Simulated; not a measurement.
**What other settings do to the phonons of Li(100) slab, 3 layers**

Wanted: the effect of changed and faulty phonon settings on Li(100) slab, 3 layers.

Program: an electronic-structure code. Level of theory: DFT PBE, scalar-relativistic, plane waves, PAW. Results are calculated unless marked as measured.

### 1. The starting structure

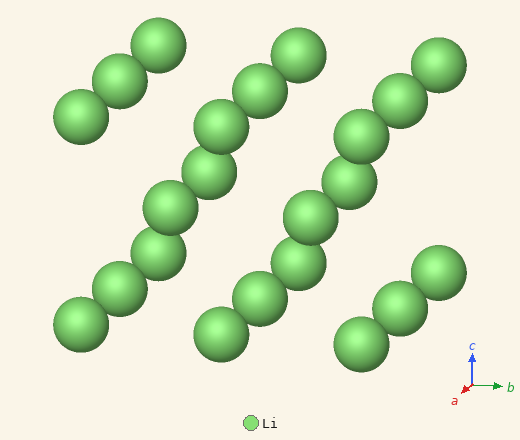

The cell as given, slightly off an axis (lithium green). 2×2×1 cells are drawn. Some periodic images of atoms are drawn too.

The cell holds 3 atoms: 3 Li. Cell: a = 2.975 Å, b = 2.975 Å, c = 32.436 Å, α = 90.0°, β = 90.0°, γ = 90.0°. Vacuum lies along c.

### 2. Linear response at the zone centre

The cell comes from relaxations at this level that are not shown. The zone centre comes first: it holds the modes that light can see, as far as symmetry allows. No field response is asked, since the mesh shows no gap.

input.yaml

```yaml
crystal:
  lattice:
    - [2.9749506271, 0.0, 0.0]
    - [0.0, 2.9749506271, 0.0]
    - [0.0, 0.0, 32.4359833239]
  atoms:
    - { symbol: Li, position: [0.0, 0.0, 0.1864510301] }
    - { symbol: Li, position: [0.5, 0.5, 0.2541930028] }
    - { symbol: Li, position: [0.0, 0.0, 0.3219349755] }
  periodic: [true, true, false]
kpoints:
  mp_grid: { grid: [12, 12, 1] }
hamiltonian:
  xc: pbe
scf:
  occupations: { method: methfessel_paxton, width: 0.15 }
output:
  eigenvalues: true
phonons:
  method: dfpt
```

Command:

```bash
$ dft run input.yaml --threads 8 --pin off --max-ram 14336MiB --backend cpu --events-out ev --progress --plain --runs-dir out
```

Numbers of over 12 decimals in the logs are rounded to 6 here.

Log:

```text
Warning: crystal.symmetry: narrowed to the stabiliser of the run's FFT grids — unitary ops 16 → 8. A phonons.method: dfpt run fills in the rows of the dynamical matrix that it does not solve by its symmetry operations, which is exact only for operations that map its FFT grids onto themselves: filled in by any other, the frequencies could depend on the order in which like atoms are typed, or, by more than the grids' own error, on where the crystal sits among the grids' points. Excluded: 8 operations. The run can therefore solve more perturbations, solve them on more k-points, or both, and cost more. [rest of the remark cut]
Engine: dft, x86_64-unknown-linux-gnu
Pseudopotentials: kind: paw
Pseudopotential: Li, paw, valence charge 3, recommended cutoff 420 eV (normal), Li.paw
Functional definition: PBE
  parameter kappa = 0.804
  parameter beta = 0.066725
  exchange = pbe_x(kappa = kappa, mu = beta*pi^2/3)
  correlation = pbe_c(beta = beta)
Crystal: 3 atoms, lattice volume = 287.069 Å³
Basis set: ecut = 420 eV, 5441 PW (Γ), exchange–correlation on 40×40×450 points (8 copies of the dense FFT grid, shifted against one another)
Bands: 9, of which v1, the nominal top of the filled ones, is band 5 counted from 1 (4 counted from 0)
Symmetry: 16 space group operations
k-points: 49 of 144 (irreducible under 2 space group operations, time reversal used)
Non-local potential: Li, projectors of the file, l = 0: 3, l = 1: 2, l = 2: 1
PAW form: soft (Blöchl's): semilocal exchange-correlation on the pseudo side does not see the compensation charge
PAW one-centre angular grid: Li, 110 points (default); XC on 64 Gauss nodes
Initial density: superposition of atomic densities (neutral atoms: chi_scale 0, normalization atom), corrected by the library's trained network
Initial wavefunctions: pseudopotential atomic-orbital guess
Functional: x = pbe(κ = 0.804, μ = 0.219515), c = pbe(β = 0.066725)
SCF iter   1: F=—  HF=-613.515826 eV  |F-HF|=—  |Δ(HF+E_count)|=         —  Δρ=6.39e-4  dr2=2.06e-2  ethr=1.77e-3  ⟨swp⟩=7.8  Hψ=4018  notcnv=0
preconditioner: auto → LDOS  [metal: Δε(μ)=0.110 eV  Ē_g=3.979 eV  σ=0.150 eV  W_gap=0.47  n_scr=14 (ndim 8)  ℏωp=3.8 eV  f_vac=0.699  D(μ)=1.84/eV (n_scr^D=10)  β→1.0]
SCF iter   2: F=—  HF=-613.513199 eV  |F-HF|=—  |Δ(HF+E_count)|=   2.63e-3  S|Δr|=    0.00e0  Δρ=3.03e-4  dr2=9.18e-4  ethr=2.28e-4  ⟨swp⟩=1.3  Hψ=864  notcnv=0
SCF iter   3: F=—  HF=-613.513785 eV  |F-HF|=—  |Δ(HF+E_count)|=   5.87e-4  S|Δr|=    0.00e0  Δρ=1.07e-4  dr2=3.34e-4  ethr=1.02e-5  ⟨swp⟩=1.7  Hψ=523  notcnv=0
SCF iter   4: F=—  HF=-613.513837 eV  |F-HF|=—  |Δ(HF+E_count)|=   5.18e-5  S|Δr|=    0.00e0  Δρ=3.26e-5  dr2=1.06e-5  ethr=3.72e-6  ⟨swp⟩=1.6  Hψ=474  notcnv=0
SCF iter   5: F=—  HF=-613.513846 eV  |F-HF|=—  |Δ(HF+E_count)|=   9.15e-6  S|Δr|=    0.00e0  Δρ=7.74e-6  dr2=5.85e-7  ethr=1.18e-7  ⟨swp⟩=1.8  Hψ=501  notcnv=0
SCF iter   6: F=—  HF=-613.513839 eV  |F-HF|=—  |Δ(HF+E_count)|=   6.95e-6  S|Δr|=    0.00e0  Δρ=1.00e-6  dr2=3.36e-9  ethr=6.50e-9  ⟨swp⟩=1.7  Hψ=483  notcnv=0
SCF iter   7: F=—  HF=-613.513839 eV  |F-HF|=—  |Δ(HF+E_count)|=   1.33e-8  S|Δr|=    0.00e0  Δρ=2.11e-7  dr2=1.31e-10  ethr=3.73e-11  ⟨swp⟩=2.5  Hψ=620  notcnv=0
SCF iter   8: F=-613.513839 eV  HF=-613.513839 eV  |F-HF|=6.06e-11  |Δ(HF+E_count)|=  8.86e-10  S|Δr|=    0.00e0  Δρ=3.00e-8  dr2=1.98e-12  ethr=1.00e-12  ⟨swp⟩=9.4  Hψ=2391  notcnv=0
SCF 1 converged in 8 iterations: F = -613.513839 eV  dr2 = 1.98e-12
  greatest PAW one-centre occupation: 1.000 electrons in one spin orbital (limit 2), on the Li atom at site 2 (counted from 0), in its partial waves of l = 0
DFPT response loops at Γ: preconditioner auto → none (partly filled bands, converged f_vac=0.693); β = 0.50; Broyden in place of MSR1
SCF converged after 8 iterations
Stability not checked: this state was not tested for a lower state beside it, because cold or Methfessel-Paxton smearing, or corrected tetrahedra, fill the levels in a way that the test cannot read (fill_not_monotonic; see scf.lower_state_search)
Free energy (F): -613.513839 eV
Harris-Foulkes:  -613.513839 eV  (|F-HF|=6.06e-11)
Internal energy: -613.512445 eV  (E = F + TS)
E sigma→0 (E₀):  -613.513491 eV
Entropy (-TS):   -0.001395 eV (-0.465 meV/atom)
Fermi energy:    -3.264907 eV
--- Per-component energies (eV) ---
  E_band       = -313.873066
  E_kinetic    = 63.101431
  E_local      = -5348.876198  (includes V_loc(G=0)·N_el)
  E_nonlocal   = -99.755373
  E_hartree    = 2573.813935
  E_xc         = -29.618496
  E_vxc        = -38.105757  (∫ρ·V_xc dr)
  E_paw        = -63.010176  (= ΣΔE_a)
  E_vpaw       = -37.865078  (= ΣTr[D̂ρ^β])
  E_aug_tail   = 0.000028  (compensation charges beyond the density's cutoff)
  E_ewald      = 2290.832404
  E_smearing   = -0.001395  (= −TS)
  E_closure    = -0.000000  (closes the sum)
  Σ components = -613.513839   (vs F -613.513839, Δ=0.00e0)
--- Band table (eV; the first three rows and the last of 49) ---
  k-point 0: bands = ["-50.2369", "-50.2367", "-49.6557", "-6.5372", "-5.3779", "-3.7229", "-2.5924", "-0.3459", "-0.1226"]
  k-point 1: bands = ["-50.2363", "-50.2362", "-49.6551", "-6.4502", "-5.2894", "-3.6244", "-2.4767", "-0.2397", "-0.0058"]
  k-point 2: bands = ["-50.2348", "-50.2347", "-49.6536", "-6.1896", "-5.0268", "-3.3360", "-2.1302", "0.0630", "0.3445"]
  k-point 48: bands = ["-50.2207", "-50.2207", "-49.6393", "-1.0751", "-1.0751", "0.3369", "0.3369", "1.5264", "1.8675"]
--- Phonons (Γ-DFPT): 6 representative perturbations + reference, on 49 of 144 k-points (Σ response iterations 23) ---
  ASR residual: 3.665e-5 → 0.000e0 eV/Å²; symmetrization residual: 2.234e-6 eV/Å²
  The last average, over the group as it would stand without the narrowing to the FFT grids, took up to 1.982e-6 eV/Å² of the zone centre's force constants
  ASR residual per site (eV/Å²): 3.67e-5 2.49e-5 3.60e-5
  Γ frequencies (cm⁻¹): 0.00 0.00 0.00 100.43 100.43 168.53 198.82 198.82 302.72
  non-analytic LO–TO correction: not included (Born effective charges unavailable; polar crystals: no LO–TO splitting at Γ)
```

Run time: 7.4 s. Hardware: 8 threads of Intel Xeon Platinum 8488C (Sapphire Rapids), shared host; peak memory 0.9 GiB; 45 s of CPU time.

In the SCF lines HF is the Harris–Foulkes energy and dr2 the Hartree energy of the density residual, in eV; the loop may stop once dr2 is under the threshold and the program's other checks hold. Hψ counts applications of the Hamiltonian.

This step gave:

| Quantity | Value |
| --- | --- |
| gap on the k-mesh | 0 eV |
| sum-rule residual before enforcement | 3.67e-5 eV/Å² |
| point group | 4/mmm |
| area per atom | 2.95 Å² |
| highest optical mode at the zone centre (no LO-TO term) | 302.7 cm⁻¹ |
| lowest optical zone-centre mode | 100.4 cm⁻¹ |

Patterns of degenerate modes are one choice out of their space. Modes at Γ:

| mode | frequency (cm⁻¹) | symmetry |
| --- | --- | --- |
| 1 | 0.0 | acoustic |
| 2 | 0.0 | acoustic |
| 3 | 0.0 | acoustic |
| 4 | 100.4 | Eg |
| 5 | 100.4 | Eg |
| 6 | 168.5 | A1g |
| 7 | 198.8 | Eu |
| 8 | 198.8 | Eu |
| 9 | 302.7 | A2u |

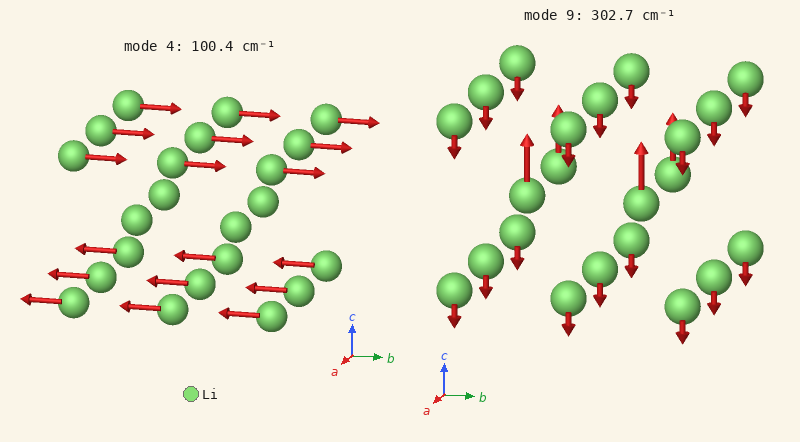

Displacement patterns of modes 4 and 9 at Γ; arrows are exaggerated. 2×2×1 cells are drawn. Some periodic images of atoms are drawn too.

Before it was imposed, the acoustic sum rule was missed by 3.7e-5 eV/Å². Small misses are needed for a sound result but don't prove that mesh and cutoff are converged. The lowest optical mode is real, 100 cm⁻¹.

### 3. Phonons on a q mesh

Stability and thermal properties need the whole zone. Linear response on a 4×4×1 q mesh gives force constants as far as a supercell of that size would.

Edit input.yaml of step 2 so:

```diff
@@ -20 +20,6 @@
   method: dfpt
+  qmesh: [4, 4, 1]
+  temperatures: { t_max: 1000, t_step: 50 }
+  qpath:
+    path: [[0.0, 0.0, 0.0], [0.0, 0.5, 0.0], [0.5, 0.5, 0.0], [0.0, 0.0, 0.0]]
+    npoints: 10
```

Log:

```text
[...]
Crystal: 3 atoms, lattice volume = 287.069 Å³
Basis set: ecut = 420 eV, 5441 PW (Γ), exchange–correlation on 40×40×450 points (8 copies of the dense FFT grid, shifted against one another)
Bands: 9, of which v1, the nominal top of the filled ones, is band 5 counted from 1 (4 counted from 0)
[... 1 set-up line as in the run before ...]
k-points: 28 of 144 (irreducible under 8 space group operations)
[...]
SCF iter   1: F=—  HF=-613.515834 eV  |F-HF|=—  |Δ(HF+E_count)|=         —  Δρ=6.39e-4  dr2=2.06e-2  ethr=1.77e-3  ⟨swp⟩=7.7  Hψ=2259  notcnv=0
[...]
SCF iter   8: F=-613.513839 eV  HF=-613.513839 eV  |F-HF|=6.04e-11  |Δ(HF+E_count)|=   1.00e-9  S|Δr|=    0.00e0  Δρ=3.01e-8  dr2=2.04e-12  ethr=1.00e-12  ⟨swp⟩=9.6  Hψ=1395  notcnv=0
SCF 1 converged in 8 iterations: F = -613.513839 eV  dr2 = 2.04e-12
[...]
phonons: the bands overlap, so this run is a metal and interpolates without the dipole-dipole term. If the crystal is really an insulator or semiconductor, its LO-TO splitting is missing
NSCF: frozen V_eff on 28 k-points
[...]
DFPT response loops at q = (0, 0, 0) (fractional): preconditioner auto → none (partly filled bands, converged f_vac=0.693); β = 0.50; Broyden in place of MSR1
[...]
SCF converged after 8 iterations
[...]
Free energy (F): -613.513839 eV
[...]
Internal energy: -613.512445 eV  (E = F + TS)
E sigma→0 (E₀):  -613.513491 eV
Entropy (-TS):   -0.001395 eV (-0.465 meV/atom)
Fermi energy:    -3.264906 eV
[...]
--- Band table (eV; the first three rows and the last of 28) ---
[...]
--- Phonons (Γ-DFPT): 6 representative perturbations + reference (Σ response iterations 23) ---
  ASR residual: 3.772e-5 → 0.000e0 eV/Å²; symmetrization residual: 3.615e-7 eV/Å²
[...]
ASR residual per site (eV/Å²): 3.72e-5 2.45e-5 3.77e-5
  Γ frequencies (cm⁻¹): 0.00 0.00 0.00 100.43 100.43 168.53 198.82 198.82 302.72
--- Phonons (arbitrary-q DFPT): 6 irreducible q on the 4×4×1 mesh ---
  q = [0.0000, 0.0000, 0.0000] (star 1, of the zone-centre solve; hermiticity 4.64e-7, symmetrization 2.64e-13, taken by the last average 9.98e-7): -0.00 0.00 0.00 100.43 100.43 168.53 198.82 198.82 302.72
  q = [0.0000, 0.2500, 0.0000] (star 4, 9 solved perturbations on 84 of 144 k-point pairs; hermiticity 2.87e-7, symmetrization 2.20e-9, taken by the last average 1.48e-6): -28.77 76.64 92.70 131.90 132.87 205.72 226.11 274.74 303.20
[...]
q = [0.2500, 0.2500, 0.0000] (star 4, 6 solved perturbations in 666 linear systems a pass and spin channel, the states on 144 of 144 k-point pairs; hermiticity 7.71e-7, symmetrization 2.51e-9, taken by the last average 4.84e-7): 114.97 128.42 195.81 202.12 204.58 250.54 257.18 285.27 297.50
[...]
sum rule: each row above includes the acoustic sum rule's correction from the zone centre's row sums; it moved no ω² by more than (1.22 cm⁻¹)²
  mesh force constants: q→R imaginary residual 2.61e-18; ASR residual 3.772e-5 → 0.000e0 eV/Å²; symmetrization residual 4.441e-16 eV/Å²
  interpolated dispersion: 31 rows × 9 modes
  density of states and harmonic sums: on the 24×24×1 q-mesh, interpolated from the force constants of a 4×4×1 supercell (no non-analytic term)
  largest difference from the sums on the solved wave vectors: F 6.18e-2 eV, S 8.82e-5 and C_V 2.65e-5 eV/K
  zero-point energy: 0.113679 eV/cell   skipped modes (ω ≤ 0): 18, of them read as no rigid motion or as one in doubt: 15 (1.250e-1 modes/cell left out, lowest -36.26 cm⁻¹)   left out of the sums: 1.45e-2 of the cell's modes: C_V's classical limit lies that fraction below 3 k_B per atom; for a crystal, a wire or a layer, F and S can be off by more, and a phonons.interpolated_qmesh denser along its periods is the remedy for the sampling
```

Elapsed: 51 s, on 8 threads; peak memory 1.3 GiB.

This step gave:

| Property | Result |
| --- | --- |
| sum-rule residual before enforcement | 3.77e-5 eV/Å² |
| lowest frequency on the path | -34.63 cm⁻¹ |
| highest frequency on the path or at a solved wavevector | 348.9 cm⁻¹ |
| lowest mode on the q mesh (acoustic modes at Γ apart) | -28.77 cm⁻¹ |

Frequencies (cm⁻¹) solved at each irreducible wavevector; negative means imaginary. Frequencies by wavevector, by row:

| q in reciprocal lattice units | star | mode 1 | mode 2 | mode 3 | mode 4 | mode 5 | mode 6 | mode 7 | mode 8 | mode 9 |
| --- | --- | --- | --- | --- | --- | --- | --- | --- | --- | --- |
| 0 0 0 | 1 | 0 | 0 | 0 | 100.4 | 100.4 | 168.5 | 198.8 | 198.8 | 302.7 |
| 0 0.25 0 | 4 | -28.8 | 76.6 | 92.7 | 131.9 | 132.9 | 205.7 | 226.1 | 274.7 | 303.2 |
| 0 -0.5 0 | 2 | 24.3 | 26.1 | 118.9 | 128.3 | 205.5 | 226.4 | 286.9 | 314.6 | 314.7 |
| 0.25 0.25 0 | 4 | 115 | 128.4 | 195.8 | 202.1 | 204.6 | 250.5 | 257.2 | 285.3 | 297.5 |
| 0.25 -0.5 0 | 4 | 125.3 | 178.7 | 229.9 | 229.9 | 232.4 | 236.6 | 304.2 | 311.2 | 322.9 |
| -0.5 -0.5 0 | 1 | 140.9 | 160.4 | 247.6 | 290.3 | 290.3 | 327 | 327 | 348.9 | 348.9 |

Symmetry leaves 6 wavevectors to solve. The lowest mode among them, the acoustic zeros apart, lies at q = (0, 0.25, 0) and is imaginary, 28.8i cm⁻¹, so the energy falls along it. Between them the interpolated path dips to 35i cm⁻¹.

### 4. Test: Raman by displacements

The change under test: Raman by displacements. Against the base run the input also has a cap on SCF iterations.

input.yaml, the sections that differ from step 3:

```yaml
scf:
  occupations: { method: methfessel_paxton, width: 0.15 }
  max_iter: 70
phonons:
  method: fd
  supercell: [1, 1, 1]
  raman: true
# crystal, kpoints, hamiltonian, output: as in step 3
```

Log:

```text
Error: invalid value for `phonons.raman`: set with method: fd — Raman tensors are formed of the response to a field inside a basis, which finite displacements do not solve; remove raman or use method: dfpt
```

Run time: 0.02 s. Hardware: 8 threads; peak memory 0.045 GiB.

The program refused the input before any cycle.

The program's message: “Error: invalid value for `phonons.raman`: set with method: fd — Raman tensors are formed of the response to a field inside a basis, which finite displacements do not solve; remove raman or use method: …”

The fault put into the input: Raman tensors asked of finite displacements.

### 5. Test: a typed displacement of 0.01 Å

The change under test: a typed displacement of 0.01 Å. A short step drowns in force noise and a long one picks up anharmonic terms. Against the base run the input also has finite displacements, to which this key belongs, in place of linear response, in a 2×2×1 supercell.

input.yaml, the sections that differ from step 4:

```yaml
scf:
  occupations: { method: methfessel_paxton, width: 0.15 }
phonons:
  method: fd
  supercell: [2, 2, 1]
  temperatures: { t_max: 1000, t_step: 50 }
  qpath:
    path: [[0.0, 0.0, 0.0], [0.0, 0.5, 0.0], [0.5, 0.5, 0.0], [0.0, 0.0, 0.0]]
    npoints: 10
  amplitude: 0.01
# crystal, kpoints, hamiltonian, output: as in step 4
```

Log:

```text
[...]
Crystal: 12 atoms, lattice volume = 1148.277 Å³
Basis set: ecut = 420 eV, 22349 PW (Γ), exchange–correlation on 80×80×450 points (8 copies of the dense FFT grid, shifted against one another)
Bands: 36, of which v1, the nominal top of the filled ones, is band 18 counted from 1 (17 counted from 0)
Symmetry: 64 space group operations
k-points: 10 of 36
[...]
SCF iter   1: F=—  HF=-2454.055357 eV  |F-HF|=—  |Δ(HF+E_count)|=         —  Δρ=2.35e-7  dr2=6.27e-10  ethr=2.78e-11  ⟨swp⟩=3.0  Hψ=638  notcnv=0
[...]
SCF iter   2: F=-2454.055357 eV  HF=-2454.055357 eV  |F-HF|=6.11e-10  |Δ(HF+E_count)|=   4.82e-9  S|Δr|=    0.00e0  Δρ=7.34e-8  dr2=7.58e-11  ethr=1.74e-12  ⟨swp⟩=5.8  Hψ=1056  notcnv=0
SCF 1 converged in 2 iterations: F = -2454.055357 eV  dr2 = 7.58e-11
[...]
Symmetry: 2 space group operations
k-points: 13 of 36 (time reversal used)
iter 1 solved again at ethr=1.61e-7 eV; its pass at ethr=3.10e-3 eV (dr2=5.78e-5 eV) is discarded
[...]
SCF iter   7: F=-2454.055300 eV  HF=-2454.055300 eV  |F-HF|=2.57e-10  |Δ(HF+E_count)|=   1.13e-9  S|Δr|=    0.00e0  Δρ=3.00e-8  dr2=3.20e-11  ethr=1.00e-12  ⟨swp⟩=5.0  Hψ=1161  notcnv=0
SCF 2 converged in 7 iterations: F = -2454.055300 eV  dr2 = 3.20e-11
[...]
SCF iter   5: F=-2454.055301 eV  HF=-2454.055301 eV  |F-HF|=1.06e-10  |Δ(HF+E_count)|=  3.87e-10  S|Δr|=    0.00e0  Δρ=2.04e-8  dr2=2.09e-11  ethr=1.00e-12  ⟨swp⟩=4.3  Hψ=1100  notcnv=0
SCF 3 converged in 5 iterations: F = -2454.055301 eV  dr2 = 2.09e-11
[...]
SCF iter   7: F=-2454.055281 eV  HF=-2454.055281 eV  |F-HF|=2.51e-10  |Δ(HF+E_count)|=   1.25e-9  S|Δr|=    0.00e0  Δρ=3.20e-8  dr2=3.29e-11  ethr=1.00e-12  ⟨swp⟩=5.0  Hψ=1152  notcnv=0
SCF 4 converged in 7 iterations: F = -2454.055281 eV  dr2 = 3.29e-11
[...]
SCF iter   5: F=-2454.055281 eV  HF=-2454.055281 eV  |F-HF|=6.37e-11  |Δ(HF+E_count)|=  3.96e-10  S|Δr|=    0.00e0  Δρ=1.57e-8  dr2=1.38e-11  ethr=1.00e-12  ⟨swp⟩=4.2  Hψ=1086  notcnv=0
SCF 5 converged in 5 iterations: F = -2454.055281 eV  dr2 = 1.38e-11
SCF converged after 2 iterations
[...]
Free energy (F): -2454.055357 eV
[...]
Internal energy: -2454.049778 eV  (E = F + TS)
E sigma→0 (E₀):  -2454.053962 eV
Entropy (-TS):   -0.005578 eV (-0.465 meV/atom)
Fermi energy:    -3.264896 eV
[...]
--- Band table (eV; the first three rows and the last of 10) ---
  k-point 0: bands = [... 14 lower, -3.7229, -3.5860, -3.5860, -3.4243, -3.4243, -3.1121, -3.1121, -2.5924, ... 14 higher]
  k-point 1: bands = [... 14 lower, -4.3949, -3.6244, -3.4848, -3.4354, -3.3260, -2.9977, -2.6492, -2.4767, ... 14 higher]
  k-point 2: bands = [... 14 lower, -5.0268, -4.0386, -3.3360, -3.1851, -3.0355, -2.6551, -2.4509, -2.1302, ... 14 higher]
  k-point 9: bands = [... 14 lower, -4.9511, -4.9511, -3.7744, -3.7744, -3.7744, -3.7744, -1.9884, -1.9884, ... 14 higher]
  ° read free of the cell's end (the report's vacuum.weakly_bound_levels)
--- Phonons: 4 displaced members + reference (amplitude 0.01 Å, Σ member SCF iterations 24) ---
  symmetry images taken by strict's conditions (phonons.symmetry_images: auto; settled by no image being taken that strict refuses)
  ASR residual: 7.068e-4 → 0.000e0 eV/Å²; symmetrization residual: 5.728e-5 eV/Å²
  largest component of a force at the reference: 2.1e-6 eV/Å
  ASR residual per site (eV/Å²): 4.04e-5 7.07e-4 4.04e-5
  Γ frequencies (cm⁻¹): 0.00 0.00 0.00 100.43 100.43 168.52 198.82 198.82 302.68
[...]
```

Run time: 12 s. Hardware: 8 threads; peak memory 2.4 GiB.

This step gave:

- atoms in the supercell: 12
- sum-rule residual before enforcement: 7.07e-4 eV/Å²
- lowest frequency on the path: -34.30 cm⁻¹

Patterns of degenerate modes are one choice out of their space. Modes at Γ:

| mode | frequency (cm⁻¹) | symmetry |
| --- | --- | --- |
| 1 | 0.0 | acoustic |
| 2 | 0.0 | acoustic |
| 3 | 0.0 | acoustic |
| 4 | 100.4 | Eg |
| 5 | 100.4 | Eg |
| 6 | 168.5 | A1g |
| 7 | 198.8 | Eu |
| 8 | 198.8 | Eu |
| 9 | 302.7 | A2u |

With finite displacements and a typed displacement of 0.01 Å in place of linear response, the modes at Γ move by less than 0.1 cm⁻¹.

### 6. Summary of results

* highest optical mode at the zone centre (no LO-TO term), base: 303 cm⁻¹
* lowest optical zone-centre mode, base: 100 cm⁻¹
* highest optical mode at the zone centre (no LO-TO term), a typed displacement of 0.01 Å: 303 cm⁻¹
* lowest optical zone-centre mode, a typed displacement of 0.01 Å: 100 cm⁻¹

In words: With Raman by displacements the run was refused at the start: Raman tensors asked of finite displacements. With finite displacements and a typed displacement of 0.01 Å in place of linear response, the modes at Γ move by less than 0.1 cm⁻¹. The base run itself has imaginary modes: it ran to its end, but the structure is not a minimum. With no gap, or one that is small against the smearing, the frequencies hang on the k mesh and the smearing, most of all near Kohn anomalies. In a sheet or slab the interpolated bending branch near Γ is rough, since the rotational sum rule isn't imposed. A phonon run warned that its eigensolver left some bands unconverged in a pass. The starting cell was built on a prototype and not taken from a measurement. These are harmonic frequencies at zero temperature: anharmonic shifts, linewidths and thermal expansion are left out.

[Logs are printed without paths, hosts, clocks, repeated set-up lines and the standing remarks that a program may print on its own settings, such as how far it seeks lower states.]

[Hosts, paths, dates, database ids (printed as entryN), source tags and the programs' standing remarks are cut or masked in the printed files.]
